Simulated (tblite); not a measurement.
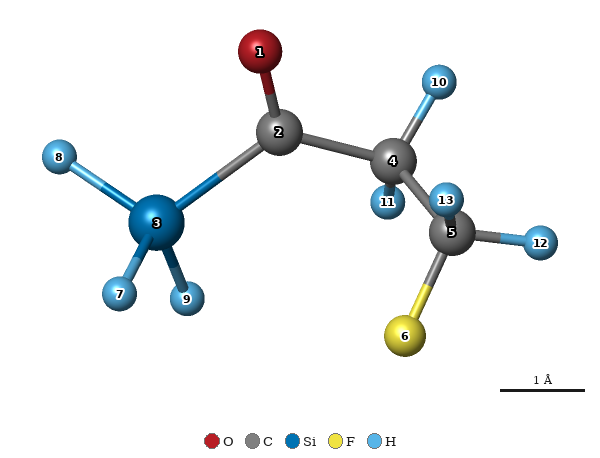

Fig. 1: The structure as given in the input (ball-and-stick view, seen at a tilt; atoms are numbered from 1 in the order of the input).

## C3H7FOSi: geometry relaxation

System: C3H7FOSi.
Method: GFN2-xTB geometry optimisation, gas phase (tblite 0.8.0).

It belongs to a series of runs on one base structure; here: H2 added to a C-C multiple bond.

Log
```
step      E/eV     max force
  0    -557.44818    2.047
  1    -557.52037    2.147
  2    -557.57077    0.511
  3    -557.58467    0.259
  4    -557.59007    0.209
  5    -557.59284    0.153
  6    -557.59537    0.127
  7    -557.59694    0.105
  8    -557.59831    0.113
  9    -557.59962    0.113
 10    -557.60099    0.096
 11    -557.60194    0.078
 12    -557.60241    0.042
 13    -557.60265    0.038
 14    -557.60285    0.040
 15    -557.60310    0.046
 16    -557.60342    0.045
 17    -557.60386    0.062
 18    -557.60437    0.065
 19    -557.60487    0.055
 20    -557.60532    0.052
 21    -557.60583    0.068
 22    -557.60647    0.074
 23    -557.60721    0.075
 24    -557.60784    0.062
 25    -557.60825    0.044
 26    -557.60856    0.042
 27    -557.60894    0.057
 28    -557.60940    0.061
 29    -557.60989    0.058
 30    -557.61040    0.064
 31    -557.61101    0.075
 32    -557.61181    0.084
 33    -557.61272    0.076
 34    -557.61350    0.066
 35    -557.61412    0.059
 36    -557.61469    0.063
 37    -557.61543    0.081
 38    -557.61635    0.098
 39    -557.61727    0.089
 40    -557.61798    0.061
 41    -557.61839    0.052
 42    -557.61877    0.073
 43    -557.61932    0.086
 44    -557.61992    0.116
 45    -557.62048    0.079
 46    -557.62096    0.061
 47    -557.62134    0.055
 48    -557.62156    0.042
 49    -557.62175    0.037
 50    -557.62186    0.031
 51    -557.62200    0.031
 52    -557.62218    0.039
 53    -557.62243    0.045
 54    -557.62269    0.061
 55    -557.62296    0.052
 56    -557.62328    0.050
 57    -557.62372    0.063
 58    -557.62427    0.071
 59    -557.62484    0.094
 60    -557.62533    0.059
 61    -557.62585    0.068
 62    -557.62641    0.070
 63    -557.62715    0.099
 64    -557.62763    0.111
 65    -557.62824    0.096
 66    -557.62887    0.073
 67    -557.62944    0.052
 68    -557.62964    0.076
 69    -557.62973    0.096
 70    -557.62986    0.029
 71    -557.62993    0.025
 72    -557.63009    0.053
 73    -557.63023    0.057
 74    -557.63038    0.047
 75    -557.63047    0.018
 76    -557.63054    0.034
 77    -557.63062    0.044
 78    -557.63070    0.040
 79    -557.63076    0.028
 80    -557.63082    0.021
 81    -557.63088    0.019
 82    -557.63093    0.016
 83    -557.63097    0.014
 84    -557.63099    0.014
 85    -557.63102    0.013
 86    -557.63105    0.014
 87    -557.63108    0.016
 88    -557.63112    0.019
 89    -557.63117    0.030
 90    -557.63124    0.037
 91    -557.63132    0.032
 92    -557.63138    0.020
 93    -557.63140    0.012
 94    -557.63142    0.013
 95    -557.63145    0.017
 96    -557.63150    0.020
 97    -557.63154    0.015
 98    -557.63156    0.008
```

Trajectory as extended XYZ (Å, eV, eV/Å), 8 of the 99 frames kept, from step=0 to step=98
```
13
Properties=species:S:1:pos:R:3:forces:R:3 step=0 energy=-557.44818
O     0.4380   -0.8150    1.8809   -0.4270   0.2950  -1.7340
C     0.4346   -0.4814    0.6892    0.5350  -0.3710   1.9410
Si    1.9009    0.5497    0.0948    1.1180   1.0650  -0.7180
C    -0.6609   -0.8409   -0.2694   -0.0130  -1.3880   0.5870
C    -1.7552    0.1909   -0.1850   -0.4310  -0.0070  -0.2330
F    -1.3052    1.3346   -0.7800   -0.0690   0.3980  -0.0100
H     1.8249    1.9601    0.5794   -0.1340  -0.5930  -0.0540
H     3.2068   -0.0163    0.5142   -0.4870   0.0020   0.0450
H     1.9213    0.5940   -1.3961   -0.1470  -0.0980   0.4200
H    -1.0520   -1.8323    0.0338   -0.0900   0.3860  -0.0870
H    -0.2661   -0.9390   -1.2788   -0.0540   0.2500  -0.0770
H    -2.6419   -0.1364   -0.7458    0.0270   0.0860   0.0060
H    -2.0495    0.4323    0.8452    0.1730  -0.0240  -0.0860
13
Properties=species:S:1:pos:R:3:forces:R:3 step=14 energy=-557.60285
O     0.4324   -0.8028    1.8590    0.0040  -0.0040   0.0340
C     0.4794   -0.4772    0.6953   -0.0260  -0.0260  -0.0150
Si    1.9412    0.5937    0.0480   -0.0080   0.0180  -0.0090
C    -0.6415   -0.8668   -0.2554   -0.0200  -0.0250  -0.0060
C    -1.7404    0.1886   -0.1958    0.0010   0.0000  -0.0010
F    -1.3094    1.3624   -0.7642    0.0290   0.0020   0.0190
H     1.7765    1.9315    0.6017   -0.0220   0.0230  -0.0020
H     3.1574   -0.0398    0.5471    0.0190  -0.0090  -0.0010
H     1.8847    0.5830   -1.4120    0.0070   0.0130  -0.0150
H    -1.0761   -1.8179    0.0577    0.0120  -0.0020   0.0030
H    -0.2692   -0.9395   -1.2771    0.0040  -0.0220   0.0010
H    -2.6230   -0.1293   -0.7612    0.0040   0.0260  -0.0030
H    -2.0164    0.4147    0.8392   -0.0040   0.0080  -0.0050
13
Properties=species:S:1:pos:R:3:forces:R:3 step=28 energy=-557.60940
O     0.4455   -0.8139    1.8587   -0.0030  -0.0300  -0.0360
C     0.4746   -0.5024    0.6900    0.0560   0.0020   0.0240
Si    1.9034    0.6093    0.0315    0.0100  -0.0150   0.0180
C    -0.6524   -0.9054   -0.2463    0.0330   0.0090   0.0120
C    -1.7024    0.1964   -0.1980   -0.0130   0.0150   0.0150
F    -1.1857    1.3645   -0.7046   -0.0040   0.0140  -0.0160
H     1.6881    1.9387    0.5890    0.0040   0.0070   0.0080
H     3.1284   -0.0111    0.5319    0.0010   0.0330  -0.0030
H     1.8745    0.6210   -1.4294   -0.0340  -0.0200  -0.0040
H    -1.1107   -1.8339    0.0951   -0.0220  -0.0170  -0.0040
H    -0.2844   -1.0116   -1.2660    0.0140  -0.0310  -0.0080
H    -2.5792   -0.0517   -0.8028   -0.0170   0.0010  -0.0450
H    -2.0040    0.4005    0.8331   -0.0250   0.0340   0.0400
13
Properties=species:S:1:pos:R:3:forces:R:3 step=42 energy=-557.61877
O     0.5233   -0.9557    1.8453    0.0060  -0.0230   0.0140
C     0.4936   -0.5571    0.7047   -0.0070  -0.0230  -0.0100
Si    1.8586    0.6242    0.0334   -0.0060   0.0280  -0.0100
C    -0.6627   -0.9251   -0.2152   -0.0310   0.0150  -0.0070
C    -1.6616    0.2277   -0.2188    0.0070   0.0100   0.0020
F    -1.0606    1.3807   -0.6706   -0.0130  -0.0400   0.0090
H     1.5940    1.9471    0.5859   -0.0200   0.0020  -0.0060
H     3.1416    0.1074    0.5050   -0.0260  -0.0200  -0.0080
H     1.7644    0.5978   -1.4249    0.0250   0.0150  -0.0040
H    -1.1699   -1.8176    0.1573    0.0020   0.0200  -0.0170
H    -0.2941   -1.0957   -1.2276    0.0030   0.0060   0.0220
H    -2.5094    0.0369   -0.8879    0.0580  -0.0290   0.0340
H    -2.0217    0.4299    0.7955    0.0030   0.0410  -0.0200
13
Properties=species:S:1:pos:R:3:forces:R:3 step=56 energy=-557.62328
O     0.5956   -1.0535    1.8279   -0.0240  -0.0170  -0.0410
C     0.5066   -0.5956    0.7127   -0.0250   0.0200  -0.0050
Si    1.8232    0.6372    0.0339   -0.0070   0.0100  -0.0070
C    -0.6739   -0.9332   -0.1874    0.0320  -0.0220  -0.0140
C    -1.6352    0.2481   -0.2273    0.0110  -0.0260   0.0160
F    -0.9984    1.3731   -0.6953    0.0160  -0.0020  -0.0150
H     1.5159    1.9516    0.5821   -0.0080   0.0090   0.0210
H     3.1130    0.1413    0.5035    0.0200  -0.0020   0.0070
H     1.7405    0.6243   -1.4252    0.0050  -0.0090   0.0020
H    -1.2101   -1.8084    0.1851    0.0040   0.0310   0.0350
H    -0.3033   -1.1292   -1.1938    0.0080  -0.0120  -0.0280
H    -2.4716    0.0582   -0.9075   -0.0220  -0.0050   0.0160
H    -2.0068    0.4866    0.7736   -0.0110   0.0250   0.0130
13
Properties=species:S:1:pos:R:3:forces:R:3 step=70 energy=-557.62986
O     0.7178   -1.2461    1.7177    0.0020   0.0030   0.0210
C     0.5303   -0.6575    0.6784    0.0030   0.0070  -0.0280
Si    1.7830    0.6709    0.0615    0.0120  -0.0020   0.0020
C    -0.7011   -0.9488   -0.1640   -0.0130   0.0050  -0.0010
C    -1.5972    0.2784   -0.2527   -0.0030   0.0060   0.0000
F    -0.9396    1.3132   -0.8758    0.0060  -0.0060  -0.0020
H     1.3984    1.9527    0.6429   -0.0230  -0.0130   0.0040
H     3.0795    0.2272    0.5656    0.0150   0.0110  -0.0060
H     1.7444    0.6960   -1.3979    0.0050  -0.0100   0.0010
H    -1.2687   -1.7683    0.2809   -0.0190  -0.0100  -0.0090
H    -0.3767   -1.2306   -1.1678    0.0140   0.0100   0.0040
H    -2.4938    0.0749   -0.8477   -0.0010  -0.0020   0.0110
H    -1.8807    0.6384    0.7413    0.0030   0.0020   0.0040
13
Properties=species:S:1:pos:R:3:forces:R:3 step=84 energy=-557.63099
O     0.7316   -1.2724    1.7020    0.0010   0.0000   0.0020
C     0.5356   -0.6726    0.6704    0.0000  -0.0040  -0.0080
Si    1.7798    0.6691    0.0649   -0.0030   0.0020   0.0060
C    -0.7061   -0.9502   -0.1621    0.0010  -0.0050  -0.0030
C    -1.5888    0.2863   -0.2537    0.0050  -0.0050   0.0010
F    -0.9357    1.2958   -0.9205    0.0060   0.0080  -0.0050
H     1.3496    1.9315    0.6578   -0.0020   0.0080  -0.0110
H     3.0840    0.2592    0.5773    0.0000  -0.0020   0.0040
H     1.7596    0.7004   -1.3946   -0.0060  -0.0070   0.0060
H    -1.2816   -1.7630    0.2859   -0.0030  -0.0010  -0.0020
H    -0.3882   -1.2380   -1.1663    0.0040   0.0040  -0.0030
H    -2.5047    0.0800   -0.8174   -0.0020  -0.0010   0.0030
H    -1.8393    0.6743    0.7385    0.0010   0.0000   0.0100
13
Properties=species:S:1:pos:R:3:forces:R:3 step=98 energy=-557.63156
O     0.7259   -1.2835    1.6997    0.0040  -0.0020   0.0040
C     0.5344   -0.6795    0.6699    0.0020   0.0020  -0.0070
Si    1.7744    0.6680    0.0688    0.0010   0.0040   0.0010
C    -0.7035   -0.9511   -0.1697   -0.0020   0.0010  -0.0010
C    -1.5822    0.2893   -0.2469    0.0000  -0.0020   0.0000
F    -0.9397    1.2917   -0.9349    0.0010   0.0020   0.0010
H     1.3299    1.9384    0.6340   -0.0020  -0.0030  -0.0040
H     3.0761    0.2755    0.6001    0.0020   0.0000   0.0040
H     1.7632    0.6767   -1.3911    0.0050  -0.0020   0.0000
H    -1.2811   -1.7686    0.2666    0.0010   0.0010   0.0010
H    -0.3830   -1.2256   -1.1768   -0.0060   0.0010   0.0000
H    -2.5128    0.0854   -0.7866   -0.0010   0.0000  -0.0020
H    -1.8059    0.6838    0.7493   -0.0040  -0.0010   0.0030
```

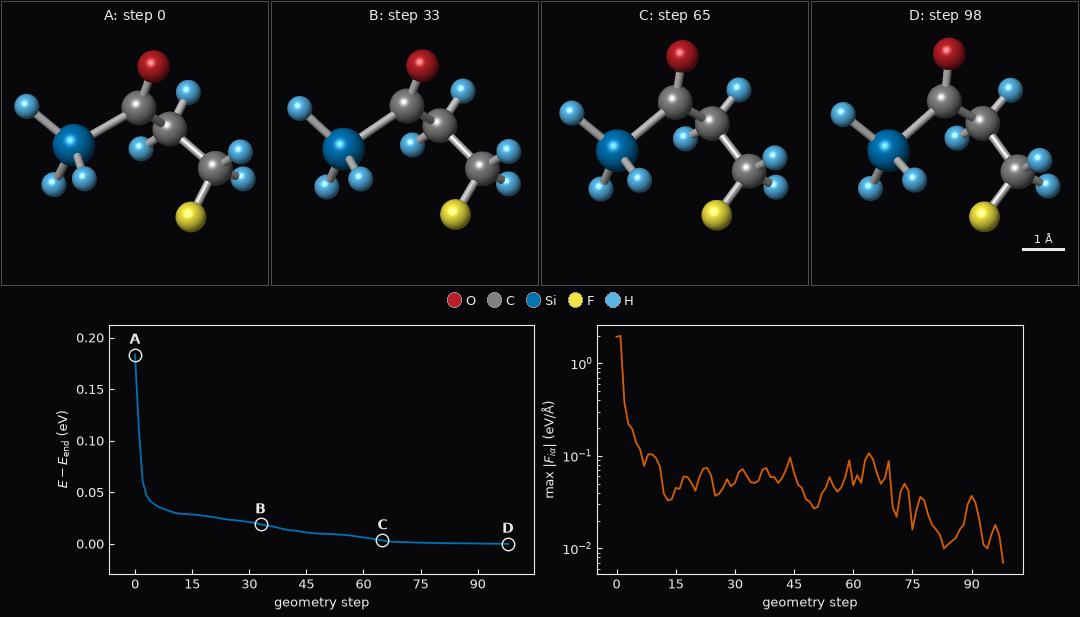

Fig. 2: Frames of the relaxation (ball-and-stick view, seen at a tilt) above the curves, on which the letters mark them (steps are counted from 0).

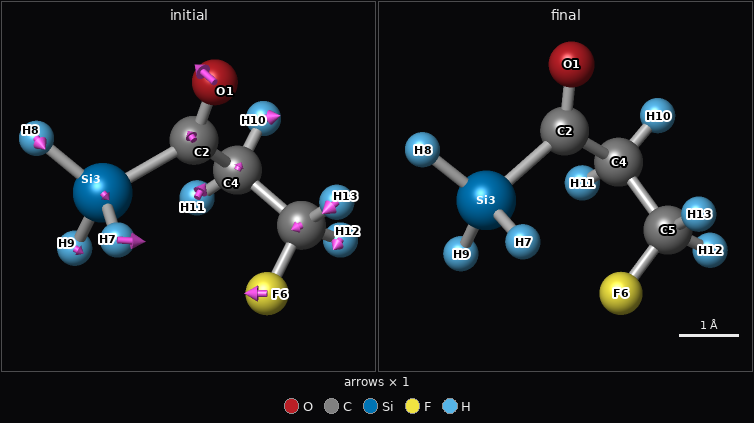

Fig. 3: Before (left) and after (right) the relaxation, at one scale (ball-and-stick view, seen at a tilt). The pink arrows give the displacements, at true length. Over 98 geometry steps the energy falls by 0.183 eV. Largest force component: 1.9 eV/Å at the start, 0.007 eV/Å at the end. The largest move after the best rigid fit is that of O1, 0.59 Å. By element the largest moves are O 0.59 Å, H 0.49 Å, F 0.40 Å, C 0.23 Å, Si 0.17 Å. Distances before and after: C2–Si3 1.889 → 1.927 Å, Si3–H7 1.493 → 1.460 Å, O1–C2 1.238 → 1.209 Å, Si3–H8 1.484 → 1.460 Å. Among the angles that change: C2–Si3–H8 112.7° → 105.8°, H8–Si3–H9 106.4° → 111.9°, H7–Si3–H9 107.3° → 112.3°. (Atoms are counted from 1 in the order of the input.)

The run was set up as follows.

Input file
```
{"job": {"kind": "relax", "xc": "GFN2-xTB", "basis": "xTB"}, "charge": 0, "multiplicity": 1}
O      0.438000    -0.815000     1.880900
C      0.434600    -0.481400     0.689200
Si     1.900900     0.549700     0.094800
C     -0.660900    -0.840900    -0.269400
C     -1.755200     0.190900    -0.185000
F     -1.305200     1.334600    -0.780000
H      1.824900     1.960100     0.579400
H      3.206800    -0.016300     0.514200
H      1.921300     0.594000    -1.396100
H     -1.052000    -1.832300     0.033800
H     -0.266100    -0.939000    -1.278800
H     -2.641900    -0.136400    -0.745800
H     -2.049500     0.432300     0.845200
```

The first line tells a small driver script what to run in tblite; the rest is the geometry in Å.

Command:
```bash
OMP_NUM_THREADS=1 python <driver script> task.json out
```

Summary

- outcome: converged
- total energy: −557.6316 eV
- hardware: 1 CPU thread, shared host
- wall time: 1.2 s
- peak memory: 0.18 GiB

Hardware used: one thread of Intel Xeon at 2.5 GHz. The machine was shared with other jobs.
